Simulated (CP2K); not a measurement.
# A workflow on CH4ClFSi (SMILES FC([SiH3])Cl), part 2 of 3

CP2K 2026.2.

## 3. Vibrational wavenumbers at PDG (run 2)

The input, job.inp:

```
&GLOBAL
   PROJECT_NAME job
   RUN_TYPE VIBRATIONAL_ANALYSIS
   PRINT_LEVEL LOW
&END GLOBAL

&VIBRATIONAL_ANALYSIS
   DX 0.005
   INTENSITIES T
   NPROC_REP 1
   ! extra output
   &PRINT
      &PROGRAM_RUN_INFO ON
      &END PROGRAM_RUN_INFO
   &END PRINT
&END VIBRATIONAL_ANALYSIS

&FORCE_EVAL
   METHOD Quickstep
   &DFT
      &QS
         METHOD PDG
         EPS_DEFAULT 1.0E-10
         &SE
            &COULOMB
               CUTOFF [angstrom] 50
               RC_RANGE [angstrom] 0
            &END COULOMB
            &EXCHANGE
               CUTOFF [angstrom] 50
               RC_RANGE [angstrom] 0
            &END EXCHANGE
         &END SE
      &END QS
      &POISSON
         PERIODIC NONE
         POISSON_SOLVER ANALYTIC
      &END POISSON
      ! SCF settings
      &SCF
         SCF_GUESS ATOMIC
         EPS_SCF 1.0E-08
         MAX_SCF 100
         ADDED_MOS 2
         &DIAGONALIZATION
            ALGORITHM STANDARD
         &END DIAGONALIZATION
         &MIXING
            METHOD DIRECT_P_MIXING
            ALPHA 0.4
         &END MIXING
      &END SCF
      ! extra output
      &PRINT
         &MOMENTS
            PERIODIC F
            REFERENCE COM
            MAX_MOMENT 1
         &END MOMENTS
         &MULLIKEN OFF
         &END MULLIKEN
         &HIRSHFELD OFF
         &END HIRSHFELD
      &END PRINT
   &END DFT
   &SUBSYS
      &CELL
         ABC 15.2 15.1 15.6
         PERIODIC NONE
      &END CELL
      &COORD
         SCALED T
         F    0.39415688   0.58168106   0.50920314
         C    0.46934234   0.54502146   0.47101436
         Si   0.53250076   0.46941391   0.54504308
         Cl   0.43415898   0.48001550   0.38357769
         H    0.51029984   0.60128530   0.44691141
         H    0.55930832   0.51955225   0.61642231
         H    0.60584312   0.43897424   0.49860712
         H    0.47826984   0.39871470   0.57050801
      &END COORD
   &END SUBSYS
&END FORCE_EVAL
```

Launch:

```bash
$ OMP_NUM_THREADS=1 cp2k.psmp -i job.inp > job.out 2>&1
```

What it wrote, cut to the lines that bear on the results:

```text
CP2K| version string:                                       CP2K version 2026.2
[...]
 GLOBAL| Method name                                                        CP2K
[...]
 GLOBAL| Run type                                           VIBRATIONAL_ANALYSIS
[...]
                             - Atoms:                                          8
[...]
                             - Spherical basis functions:                     20
[...]
  Dipole moment [Debye]
    X=    0.00205564 Y=   -0.00015684 Z=    0.00436342     Total=     0.00482594
 VIB|
[...]
 VIB|Frequency (cm^-1)  7.6799440076E+01    1.7821693975E+02    2.8408781006E+02
 VIB|IR int (KM/Mole)   2.9936849546E-02    1.3856791218E+00    7.1275031251E+00
[...]
 VIB|Frequency (cm^-1)  1.1656138358E+03    1.4092297353E+03    2.0880861369E+03
 VIB|IR int (KM/Mole)   2.3272105614E+01    9.9058491050E+01    6.9738855858E-01
[...]
 VIB|Frequency (cm^-1)  2.0899219247E+03    2.1256992515E+03    2.8017307908E+03
 VIB|IR int (KM/Mole)   1.0601510856E+00    3.1896939351E+00    5.6887468636E+00
[...]
```

Wall time 2.3 s (1 thread of Arm Neoverse N1, shared host); peak memory 0.14 GiB.

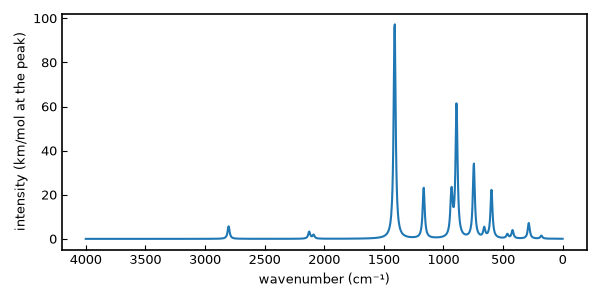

Harmonic infrared spectrum, unscaled, lines broadened by 10 cm⁻¹.

[end of part 2 of 3]
